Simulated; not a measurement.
# Atoms in InP

InP in the cubic space group F4̄3m, with a = 5.827 Å. Cell and atoms were relaxed with LDA.

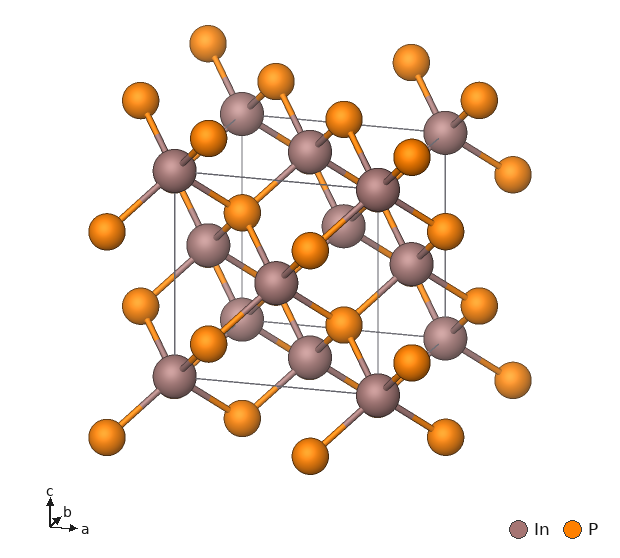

The frame is the conventional cell. Atoms beyond the cell are drawn where they complete the neighbours of those inside.

## Questions

1. By how many P atoms is In surrounded, and in which shape?
2. And seen from P: to which atoms is it bound?
3. Which formula do these two numbers give?

## Answers

1. Four P, at the corners of a regular tetrahedron, 2.52 Å away.
2. To four In.
3. Each In has 4 bonds to P and each P has 4 to In, so there is 4/4 = 1 P for each In: InP.

Measured cost: 1.7 s on 16 threads of Arm Neoverse V2, shared host (cell relaxation, LDA, InP, 2 atoms, k-mesh 10×10×10, cutoff 420 eV).
